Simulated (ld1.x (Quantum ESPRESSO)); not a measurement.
Cd: pseudopotential generation (part 1 of 2)

Cadmium (Cd, Z = 48), core [Ar] 3d10 4s2, reference valence 4p6 4d10 5s0.5 5p0 (an ion of charge +1.5), valence charge 18. Computed at this level: PAW potential, BLYP, scalar-relativistic, made with ld1.x (Quantum ESPRESSO) 7.5.

The program's output:
```
     Program LD1 v.7.5
     --------------------------- All-electron run ----------------------------

     Cd
     scalar relativistic calculation

     atomic number is 48.00
     dft =BLYP   lsd =0 sic =0 latt =0  beta=0.20 tr2=1.0E-14
     Exchange-correlation= BLYP
                           (   1   3   1   3   0   0   0)
     mesh =1239 r(mesh) =  99.86297 a.u. xmin = -7.00 dx = 0.01250
     1 Ry =  13.60569312 eV, c = 137.03599908

     n l     nl                  e(Ry)          e(Ha)          e(eV)
     1 0     1S 1( 2.00)     -1950.9418      -975.4709    -26543.9148
     2 0     2S 1( 2.00)      -290.4904      -145.2452     -3952.3238
     2 1     2P 1( 6.00)      -260.7808      -130.3904     -3548.1033
     3 0     3S 1( 2.00)       -54.9357       -27.4679      -747.4390
     3 1     3P 1( 6.00)       -45.1923       -22.5961      -614.8726
     4 0     4S 1( 2.00)        -8.7858        -4.3929      -119.5366
     4 1     4P 1( 6.00)        -5.9232        -2.9616       -80.5891
     3 2     3D 1(10.00)       -29.9362       -14.9681      -407.3029
     4 2     4D 1(10.00)        -1.8549        -0.9275       -25.2373
     5 0     5S 1( 0.50)        -1.2692        -0.6346       -17.2690
     5 1     5P 1( 0.00)        -0.8148        -0.4074       -11.0854

     final scf error:  9.1E-15 reached in  35 iterations

     Etot =  -11189.267925 Ry,   -5594.633962 Ha, -152237.745658 eV

     Ekin =   11643.959594 Ry,    5821.979797 Ha,  158424.140972 eV
     Encl =  -27006.186858 Ry,  -13503.093429 Ha, -367437.890813 eV
     Eh   =    4482.084895 Ry,    2241.042448 Ha,   60981.871634 eV
     Exc  =    -309.125556 Ry,    -154.562778 Ha,   -4205.867450 eV

     normalization and overlap integrals

     s(1S/1S) =  1.000000  <r> =   0.0304  <r2> =    0.0012  r(max) =   0.0196
     s(2S/2S) =  1.000000  <r> =   0.1317  <r2> =    0.0204  r(max) =   0.1112
     s(2P/2P) =  1.000000  <r> =   0.1148  <r2> =    0.0161  r(max) =   0.0888
     s(3S/3S) =  1.000000  <r> =   0.3584  <r2> =    0.1469  r(max) =   0.3259
     s(3P/3P) =  1.000000  <r> =   0.3572  <r2> =    0.1481  r(max) =   0.3178
     s(4S/4S) =  1.000000  <r> =   0.8788  <r2> =    0.8752  r(max) =   0.7916
     s(4P/4P) =  1.000000  <r> =   0.9597  <r2> =    1.0556  r(max) =   0.8427
     s(3D/3D) =  1.000000  <r> =   0.3348  <r2> =    0.1334  r(max) =   0.2668
     s(4D/4D) =  1.000000  <r> =   1.2656  <r2> =    1.9330  r(max) =   0.9790
     s(5S/5S) =  1.000000  <r> =   2.5600  <r2> =    7.4187  r(max) =   2.2063
     s(5P/5P) =  1.000000  <r> =   3.2014  <r2> =   11.6505  r(max) =   2.7286

     ------------------------ End of All-electron run ------------------------

     --------------------- Generating PAW atomic setup --------------------

      Generating local potential from pseudized AE potential:
      Matching radius rcloc =   1.4500

      Local pseudo, rcloc= 1.461 Estimated cut-off energy=    11.41 Ry

      Computing core charge for nlcc:

       r > 0.95 : true rho core
      Core charge pseudized with two Bessel functions
      Integrated core pseudo-charge :   4.27
      Wfc-us  5S rcutus= 2.291  Estimated cut-off energy=     8.60 Ry
      Wfc-us  5S rcutus= 2.291  Estimated cut-off energy=     9.88 Ry
      Wfc-us  4P rcutus= 1.614  Estimated cut-off energy=    33.11 Ry
      Wfc-us  5P rcutus= 1.614  Estimated cut-off energy=    61.88 Ry
      Wfc-us  4D rcutus= 1.196  Estimated cut-off energy=    79.39 Ry
      Wfc-us  4D rcutus= 1.196  Estimated cut-off energy=    81.50 Ry

     Required augmentation: PSQ   radius:    2.300000

     Q pseudized with Bessel functions
     Expected ecutrho=     699.4316 due to l1=  0   l2=  1

     Estimated PAW energy = -533.063114 Ryd

     The PAW screened D coefficients
     1.80080     1.57637     0.00000     0.00000     0.00000     0.00000
     1.57637     1.38253     0.00000     0.00000     0.00000     0.00000
     0.00000     0.00000    -1.64371     1.22589     0.00000     0.00000
     0.00000     0.00000     1.22589     0.40616     0.00000     0.00000
     0.00000     0.00000     0.00000     0.00000    -1.29494    -0.92187
     0.00000     0.00000     0.00000     0.00000    -0.92187    -0.65525

     The PAW descreened D coefficients (US)
     1.16159     0.91825     0.00000     0.00000     0.00000     0.00000
     0.91825     0.72129     0.00000     0.00000     0.00000     0.00000
     0.00000     0.00000     1.29551    -1.14055     0.00000     0.00000
     0.00000     0.00000    -1.14055    -3.72330     0.00000     0.00000
     0.00000     0.00000     0.00000     0.00000    -1.04808    -0.72998
     0.00000     0.00000     0.00000     0.00000    -0.72998    -0.50643

     ------------------- End of pseudopotential generation -------------------

     --------------------------- All-electron run ----------------------------

     Cd
     scalar relativistic calculation

     atomic number is 48.00
     dft = SLA  LYP  B88  BLYP   lsd =0 sic =0 latt =0  beta=0.20 tr2=1.0E-14
     Exchange-correlation=  SLA  LYP  B88  BLYP
                           (   1   3   1   3   0   0   0)
     mesh =1239 r(mesh) =  99.86297 a.u. xmin = -7.00 dx = 0.01250
     1 Ry =  13.60569312 eV, c = 137.03599908

     n l     nl                  e(Ry)          e(Ha)          e(eV)
     1 0     1S 1( 2.00)     -1950.9418      -975.4709    -26543.9148
     2 0     2S 1( 2.00)      -290.4904      -145.2452     -3952.3238
     2 1     2P 1( 6.00)      -260.7808      -130.3904     -3548.1033
     3 0     3S 1( 2.00)       -54.9357       -27.4679      -747.4390
     3 1     3P 1( 6.00)       -45.1923       -22.5961      -614.8726
     4 0     4S 1( 2.00)        -8.7858        -4.3929      -119.5366
     4 1     4P 1( 6.00)        -5.9232        -2.9616       -80.5891
     3 2     3D 1(10.00)       -29.9362       -14.9681      -407.3029
     4 2     4D 1(10.00)        -1.8549        -0.9275       -25.2373
     5 0     5S 1( 0.50)        -1.2692        -0.6346       -17.2690
     5 1     5P 1( 0.00)        -0.8148        -0.4074       -11.0854

     final scf error:  9.1E-15 reached in  35 iterations

     Etot =  -11189.267925 Ry,   -5594.633962 Ha, -152237.745658 eV

     Ekin =   11643.959594 Ry,    5821.979797 Ha,  158424.140972 eV
     Encl =  -27006.186858 Ry,  -13503.093429 Ha, -367437.890813 eV
     Eh   =    4482.084895 Ry,    2241.042448 Ha,   60981.871634 eV
     Exc  =    -309.125556 Ry,    -154.562778 Ha,   -4205.867450 eV

     normalization and overlap integrals

     s(1S/1S) =  1.000000  <r> =   0.0304  <r2> =    0.0012  r(max) =   0.0196
     s(2S/2S) =  1.000000  <r> =   0.1317  <r2> =    0.0204  r(max) =   0.1112
     s(2P/2P) =  1.000000  <r> =   0.1148  <r2> =    0.0161  r(max) =   0.0888
     s(3S/3S) =  1.000000  <r> =   0.3584  <r2> =    0.1469  r(max) =   0.3259
     s(3P/3P) =  1.000000  <r> =   0.3572  <r2> =    0.1481  r(max) =   0.3178
     s(4S/4S) =  1.000000  <r> =   0.8788  <r2> =    0.8752  r(max) =   0.7916
     s(4P/4P) =  1.000000  <r> =   0.9597  <r2> =    1.0556  r(max) =   0.8427
     s(3D/3D) =  1.000000  <r> =   0.3348  <r2> =    0.1334  r(max) =   0.2668
     s(4D/4D) =  1.000000  <r> =   1.2656  <r2> =    1.9330  r(max) =   0.9790
     s(5S/5S) =  1.000000  <r> =   2.5600  <r2> =    7.4187  r(max) =   2.2063
     s(5P/5P) =  1.000000  <r> =   3.2014  <r2> =   11.6505  r(max) =   2.7286

     ------------------------ End of All-electron run ------------------------

     Computing logarithmic derivative in   2.48449
     Computing logarithmic derivative in   2.48449
     Computing the partial wave expansion
     R is outside the sphere for l=    0 j= 0.00
     R is outside the sphere for l=    0 j= 0.00
     R is outside the sphere for l=    1 j= 0.00
     R is outside the sphere for l=    1 j= 0.00
     R is outside the sphere for l=    2 j= 0.00
     R is outside the sphere for l=    2 j= 0.00

     ---------------------- Testing the pseudopotential ----------------------

     Cd
     scalar relativistic calculation

     atomic number is 48.00   valence charge is 18.00
     dft = SLA  LYP  B88  BLYP   lsd =0 sic =0 latt =0  beta=0.20 tr2=1.0E-14
     mesh =1239 r(mesh) =  99.86297 xmin = -7.00 dx = 0.01250

     n l     nl             e AE (Ry)        e PS (Ry)    De AE-PS (Ry)
     2 1     4P   1( 6.00)       -5.92319       -5.92319        0.00001
     3 2     4D   1(10.00)       -1.85491       -1.85492        0.00002
     1 0     5S   1( 0.50)       -1.26925       -1.26925        0.00000
     3 1     5P   1( 0.00)       -0.81476       -0.81476       -0.00001

     eps = 1.9E-15  iter =  4

     Etot =  -11189.267925 Ry,   -5594.633962 Ha, -152237.745658 eV
     Etotps =  -533.063188 Ry,    -266.531594 Ha,   -7252.694153 eV

     Ekin =     370.635383 Ry,     185.317692 Ha,    5042.751283 eV
     Encl =    -804.385999 Ry,    -402.192999 Ha,  -10944.229052 eV
     Ehrt =     209.812956 Ry,     104.906478 Ha,    2854.650691 eV
     Ecxc =    -309.125528 Ry,    -154.562764 Ha,   -4205.867075 eV
     (Ecc =      -7.163069 Ry,      -3.581534 Ha,     -97.458514 eV)

     ---------------------- End of pseudopotential test ----------------------
```

Output of the test run (extracts):
```
     ---------------------- Testing the pseudopotential ----------------------

     Cd
     scalar relativistic calculation

     atomic number is 48.00   valence charge is 18.00
     dft =SLA  LYP  B88  BLYP   lsd =0 sic =0 latt =0  beta=0.20 tr2=1.0E-14
     mesh =1239 r(mesh) =  99.86297 xmin = -7.00 dx = 0.01250

     n l     nl             e AE (Ry)        e PS (Ry)    De AE-PS (Ry)
     2 1     4P   1( 6.00)       -5.92319       -5.92319        0.00001
     3 2     4D   1(10.00)       -1.85491       -1.85492        0.00002
     1 0     5S   1( 0.50)       -1.26925       -1.26925        0.00000
     3 1     5P   1( 0.00)       -0.81476       -0.81476       -0.00001

     eps = 9.6E-16  iter =  5

     Etot =  -11189.267925 Ry,   -5594.633963 Ha, -152237.745661 eV
     Etotps =  -533.063187 Ry,    -266.531594 Ha,   -7252.694141 eV

     Ekin =     370.635384 Ry,     185.317692 Ha,    5042.751298 eV
     Encl =    -804.385999 Ry,    -402.192999 Ha,  -10944.229052 eV
     Ehrt =     209.812956 Ry,     104.906478 Ha,    2854.650687 eV
     Ecxc =    -309.125528 Ry,    -154.562764 Ha,   -4205.867075 eV
     (Ecc =      -7.163069 Ry,      -3.581534 Ha,     -97.458514 eV)

     ---------------------- End of pseudopotential test ----------------------

     ---------------------- Testing the pseudopotential ----------------------

     Cd
     scalar relativistic calculation

     atomic number is 48.00   valence charge is 18.00
     dft =SLA  LYP  B88  BLYP   lsd =0 sic =0 latt =0  beta=0.20 tr2=1.0E-14
     mesh =1239 r(mesh) =  99.86297 xmin = -7.00 dx = 0.01250

     n l     nl             e AE (Ry)        e PS (Ry)    De AE-PS (Ry)
     2 1     4P   1( 6.00)       -4.90817       -4.90929        0.00111
     3 2     4D   1(10.00)       -0.85012       -0.85058        0.00047
     1 0     5S   1( 2.00)       -0.41530       -0.41522       -0.00008
     3 1     5P   1( 0.00)       -0.08738       -0.08763        0.00026

     eps = 6.8E-16  iter = 18

     Etot =  -11190.511353 Ry,   -5595.255676 Ha, -152254.663352 eV
     Etotps =  -534.306771 Ry,    -267.153385 Ha,   -7269.613959 eV
     dEtot_ae =      -1.243427 Ry
     dEtot_ps =      -1.243584 Ry,   Delta E=       0.000156 Ry

     Ekin =     371.392735 Ry,     185.696367 Ha,    5053.055576 eV
     Encl =    -823.100309 Ry,    -411.550155 Ha,  -11198.850218 eV
     Ehrt =     227.173442 Ry,     113.586721 Ha,    3090.852132 eV
     Ecxc =    -309.772638 Ry,    -154.886319 Ha,   -4214.671449 eV
     (Ecc =      -7.163069 Ry,      -3.581534 Ha,     -97.458514 eV)

     ---------------------- End of pseudopotential test ----------------------

     ---------------------- Testing the pseudopotential ----------------------

     Cd
     scalar relativistic calculation

     atomic number is 48.00   valence charge is 18.00
     dft =SLA  LYP  B88  BLYP   lsd =0 sic =0 latt =0  beta=0.20 tr2=1.0E-14
     mesh =1239 r(mesh) =  99.86297 xmin = -7.00 dx = 0.01250

     n l     nl             e AE (Ry)        e PS (Ry)    De AE-PS (Ry)
     2 1     4P   1( 6.00)       -5.56141       -5.56178        0.00037
     3 2     4D   1(10.00)       -1.49770       -1.49787        0.00016
     1 0     5S   1( 1.00)       -0.96759       -0.96756       -0.00003
     3 1     5P   1( 0.00)       -0.55059       -0.55066        0.00007

     eps = 8.3E-15  iter = 16

     Etot =  -11189.826424 Ry,   -5594.913212 Ha, -152245.344422 eV
     Etotps =  -533.621777 Ry,    -266.810888 Ha,   -7260.294136 eV
     dEtot_ae =      -0.558499 Ry
     dEtot_ps =      -0.558589 Ry,   Delta E=       0.000091 Ry

     Ekin =     371.047464 Ry,     185.523732 Ha,    5048.357927 eV
     Encl =    -811.155478 Ry,    -405.577739 Ha,  -11036.332503 eV
     Ehrt =     215.841890 Ry,     107.920945 Ha,    2936.678521 eV
     Ecxc =    -309.355653 Ry,    -154.677827 Ha,   -4208.998082 eV
     (Ecc =      -7.163069 Ry,      -3.581534 Ha,     -97.458514 eV)

     ---------------------- End of pseudopotential test ----------------------

     ---------------------- Testing the pseudopotential ----------------------

     Cd
     scalar relativistic calculation

     atomic number is 48.00   valence charge is 18.00
     dft =SLA  LYP  B88  BLYP   lsd =0 sic =0 latt =0  beta=0.20 tr2=1.0E-14
     mesh =1239 r(mesh) =  99.86297 xmin = -7.00 dx = 0.01250

     n l     nl             e AE (Ry)        e PS (Ry)    De AE-PS (Ry)
     2 1     4P   1( 6.00)       -6.30478       -6.30449       -0.00029
     3 2     4D   1(10.00)       -2.23068       -2.23057       -0.00011
     1 0     5S   1( 0.00)       -1.58503       -1.58506        0.00003
     3 1     5P   1( 0.00)       -1.09468       -1.09470        0.00002

     eps = 5.9E-15  iter =  7

     Etot =  -11188.555043 Ry,   -5594.277522 Ha, -152228.046407 eV
     Etotps =  -532.350176 Ry,    -266.175088 Ha,   -7242.993131 eV
     dEtot_ae =       0.712882 Ry
     dEtot_ps =       0.713011 Ry,   Delta E=      -0.000129 Ry

     Ekin =     370.028835 Ry,     185.014418 Ha,    5034.498782 eV
     Encl =    -797.120386 Ry,    -398.560193 Ha,  -10845.375354 eV
     Ehrt =     203.626261 Ry,     101.813130 Ha,    2770.476413 eV
     Ecxc =    -308.884886 Ry,    -154.442443 Ha,   -4202.592972 eV
     (Ecc =      -7.163069 Ry,      -3.581534 Ha,     -97.458514 eV)

     ---------------------- End of pseudopotential test ----------------------

     ---------------------- Testing the pseudopotential ----------------------

     Cd
     scalar relativistic calculation

     atomic number is 48.00   valence charge is 18.00
     dft =SLA  LYP  B88  BLYP   lsd =0 sic =0 latt =0  beta=0.20 tr2=1.0E-14
     mesh =1239 r(mesh) =  99.86297 xmin = -7.00 dx = 0.01250

     n l     nl             e AE (Ry)        e PS (Ry)    De AE-PS (Ry)
     2 1     4P   1( 6.00)       -8.80611       -8.83034        0.02423  !
     3 2     4D   1( 8.00)       -4.58376       -4.60102        0.01726  !
     1 0     5S   1( 0.00)       -3.27256       -3.27594        0.00338
     3 1     5P   1( 0.00)       -2.59858       -2.62337        0.02479  !

     eps = 1.1E-15  iter =  9

     Etot =  -11181.806579 Ry,   -5590.903289 Ha, -152136.228872 eV
     Etotps =  -525.587811 Ry,    -262.793905 Ha,   -7150.986463 eV
     dEtot_ae =       7.461346 Ry
     dEtot_ps =       7.475376 Ry,   Delta E=      -0.014030 Ry

     Ekin =     355.305486 Ry,     177.652743 Ha,    4834.177413 eV
     Encl =    -741.293258 Ry,    -370.646629 Ha,  -10085.808589 eV
     Ehrt =     166.511332 Ry,      83.255666 Ha,    2265.502089 eV
     Ecxc =    -306.111371 Ry,    -153.055686 Ha,   -4164.857376 eV
     (Ecc =      -7.163069 Ry,      -3.581534 Ha,     -97.458514 eV)

     ---------------------- End of pseudopotential test ----------------------

     ---------------------- Testing the pseudopotential ----------------------

     Cd
     scalar relativistic calculation

     atomic number is 48.00   valence charge is 18.00
     dft =SLA  LYP  B88  BLYP   lsd =0 sic =0 latt =0  beta=0.20 tr2=1.0E-14
     mesh =1239 r(mesh) =  99.86297 xmin = -7.00 dx = 0.01250

     n l     nl             e AE (Ry)        e PS (Ry)    De AE-PS (Ry)
     2 1     4P   1( 6.00)       -5.22181       -5.22256        0.00074
     3 2     4D   1(10.00)       -1.16149       -1.16181        0.00032
     1 0     5S   1( 1.50)       -0.68187       -0.68181       -0.00006
     3 1     5P   1( 0.00)       -0.30588       -0.30606        0.00018

     eps = 7.7E-15  iter = 17

     Etot =  -11190.237998 Ry,   -5595.118999 Ha, -152250.944167 eV
     Etotps =  -534.033394 Ry,    -267.016697 Ha,   -7265.894479 eV
     dEtot_ae =      -0.970072 Ry
     dEtot_ps =      -0.970207 Ry,   Delta E=       0.000135 Ry

     Ekin =     371.290969 Ry,     185.645485 Ha,    5051.670989 eV
     Encl =    -817.408616 Ry,    -408.704308 Ha,  -11121.410786 eV
     Ehrt =     221.656935 Ry,     110.828467 Ha,    3015.796234 eV
     Ecxc =    -309.572682 Ry,    -154.786341 Ha,   -4211.950915 eV
     (Ecc =      -7.163069 Ry,      -3.581534 Ha,     -97.458514 eV)

     ---------------------- End of pseudopotential test ----------------------

     ---------------------- Testing the pseudopotential ----------------------

     Cd
     scalar relativistic calculation

     atomic number is 48.00   valence charge is 18.00
     dft =SLA  LYP  B88  BLYP   lsd =0 sic =0 latt =0  beta=0.20 tr2=1.0E-14
     mesh =1239 r(mesh) =  99.86297 xmin = -7.00 dx = 0.01250

     n l     nl             e AE (Ry)        e PS (Ry)    De AE-PS (Ry)
     2 1     4P   1( 6.00)       -5.17241       -5.17059       -0.00182
     3 2     4D   1(10.00)       -1.10601       -1.10557       -0.00044
     1 0     5S   1( 0.00)       -0.58165       -0.58211        0.00046
     3 1     5P   1( 2.00)       -0.19789       -0.19785       -0.00004

     eps = 3.1E-15  iter = 18

     Etot =  -11189.796350 Ry,   -5594.898175 Ha, -152244.935241 eV
     Etotps =  -533.591371 Ry,    -266.795686 Ha,   -7259.880449 eV
     dEtot_ae =      -0.528424 Ry
     dEtot_ps =      -0.528184 Ry,   Delta E=      -0.000240 Ry

     Ekin =     372.384469 Ry,     186.192234 Ha,    5066.548803 eV
     Encl =    -819.114017 Ry,    -409.557008 Ha,  -11144.613942 eV
     Ehrt =     222.693512 Ry,     111.346756 Ha,    3029.899583 eV
     Ecxc =    -309.555335 Ry,    -154.777668 Ha,   -4211.714893 eV
     (Ecc =      -7.163069 Ry,      -3.581534 Ha,     -97.458514 eV)

     ---------------------- End of pseudopotential test ----------------------

     ---------------------- Testing the pseudopotential ----------------------

     Cd
     scalar relativistic calculation

     atomic number is 48.00   valence charge is 18.00
     dft =SLA  LYP  B88  BLYP   lsd =0 sic =0 latt =0  beta=0.20 tr2=1.0E-14
     mesh =1239 r(mesh) =  99.86297 xmin = -7.00 dx = 0.01250

     n l     nl             e AE (Ry)        e PS (Ry)    De AE-PS (Ry)
     2 1     4P   1( 6.00)       -5.67969       -5.67775       -0.00194
     3 2     4D   1(10.00)       -1.61118       -1.61034       -0.00085
     1 0     5S   1( 0.00)       -1.04140       -1.04153        0.00013
     3 1     5P   1( 1.00)       -0.60796       -0.60775       -0.00022

     eps = 1.3E-15  iter = 12

     Etot =  -11189.401384 Ry,   -5594.700692 Ha, -152239.561463 eV
     Etotps =  -533.196488 Ry,    -266.598244 Ha,   -7254.507797 eV
     dEtot_ae =      -0.133459 Ry
     dEtot_ps =      -0.133301 Ry,   Delta E=      -0.000158 Ry

     Ekin =     371.649440 Ry,     185.824720 Ha,    5056.548224 eV
     Encl =    -809.506915 Ry,    -404.753458 Ha,  -11013.902670 eV
     Ehrt =     213.914983 Ry,     106.957491 Ha,    2910.461609 eV
     Ecxc =    -309.253995 Ry,    -154.626998 Ha,   -4207.614960 eV
     (Ecc =      -7.163069 Ry,      -3.581534 Ha,     -97.458514 eV)

     ---------------------- End of pseudopotential test ----------------------
```

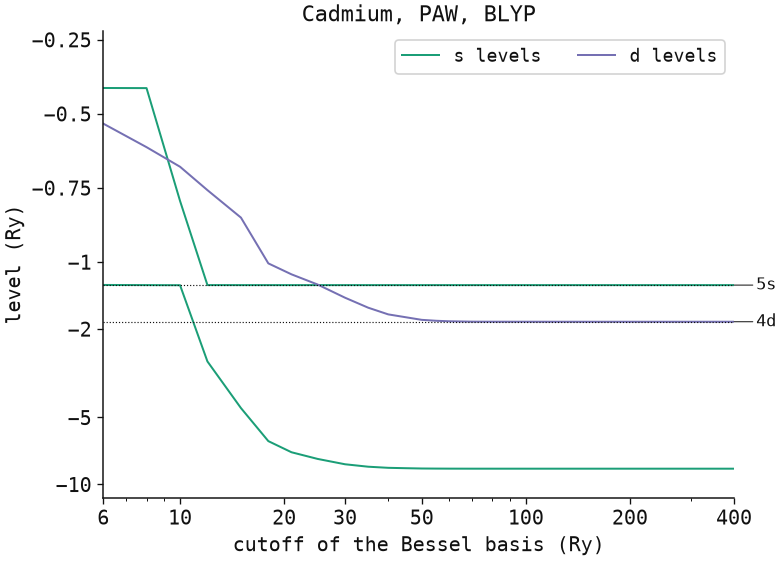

*The pseudo-atom Hamiltonian at the reference potential is diagonalised in spherical Bessel functions (20 bohr box) up to the cutoff. Curves: the lowest levels of each channel that holds a bound state. Dotted lines: the all-electron valence levels.*

- Ghost states: ghost state below the valence levels: s at -115.6 eV (p not tested). A ghost is a state of the pseudo-atom that lies below a valence level of its channel, or is bound in a channel without one, and matches no all-electron valence level; bound levels above the valence ones can be real empty states. The s ghost lies close to the 4s core level of the all-electron atom (-8.79 Ry), so the potential binds a state that should have stayed in the core. In Ry: s -8.50.
- All-electron valence levels: 5s: -1.27 Ry; 4d: -1.85 Ry.
- Onset of the ghost: the lowest s curve lies clearly below the lowest valence level of its channel from about 12 Ry on and ends at -8.50 Ry. The potential isn't sound: its overlap operator has a negative eigenvalue, -1.5.

(Continued in part 2.) Outcome of the run: generated, but the overlap operator is not positive, so unusable.

Cost: the calculation behind this took 2.8 s of wall time on one thread (processor not recorded).
